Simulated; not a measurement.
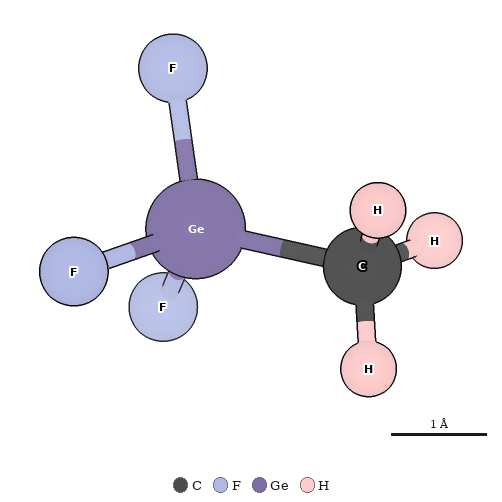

Fig. 1: The input geometry (ball-and-stick view, seen at a tilt). Sticks mark near contacts. Bond lengths as drawn: C–Ge 1.93 Å, C–H 1.11 Å and F–Ge 1.74 Å.

## Run report: CH3F3Ge, single-point calculation

CH3F3Ge, set up with RKS r2SCAN-d3bjatm/6-311G**.

The geometry comes from this level: PBE-D4/def2-SVP.

## Input
```yaml
crystal:
  periodic: [false, false, false]
  atoms:
    - {symbol: C, position_ang: [0.002195, -0.003382, 1.084325]}
    - {symbol: F, position_ang: [1.596382, -0.017797, -1.530005]}
    - {symbol: F, position_ang: [-0.783156, 1.401237, -1.520942]}
    - {symbol: F, position_ang: [-0.822486, -1.369105, -1.529099]}
    - {symbol: Ge, position_ang: [-0.001691, 0.002687, -0.844187]}
    - {symbol: H, position_ang: [-1.040414, 0.054899, 1.448896]}
    - {symbol: H, position_ang: [0.576082, 0.869273, 1.448273]}
    - {symbol: H, position_ang: [0.473078, -0.937813, 1.442749]}
basis:
  gaussian: {orbitals: "6-311G**"}
hamiltonian: {xc: {name: r2SCAN}, dispersion: d3bjatm, pseudopotentials: {relativity: none}}
scf: {omitted_lower_state_checks: [starts]}
```

Run on 2 threads of Arm Neoverse V2, 23 GiB of memory available, shared host.

Launch command:
```bash
dft run in.yaml --threads 2 --pin off --events-out ev --progress --plain --max-ram 4352MiB
```

## Output
```
Error: [file] can't be read: No such file or directory (os error 2)
```

## Outcome

- outcome: refused by the program

## Diagnosis

This input holds a deliberate fault: basis. The program refused the input: “[file] can't be read: No such file or directory (os error 2)”

The run behind this (8 atoms in its input) lasted 0.05 s of wall time on 2 threads of Arm Neoverse V2. The machine was shared, so the time is rough. The program was a development build.
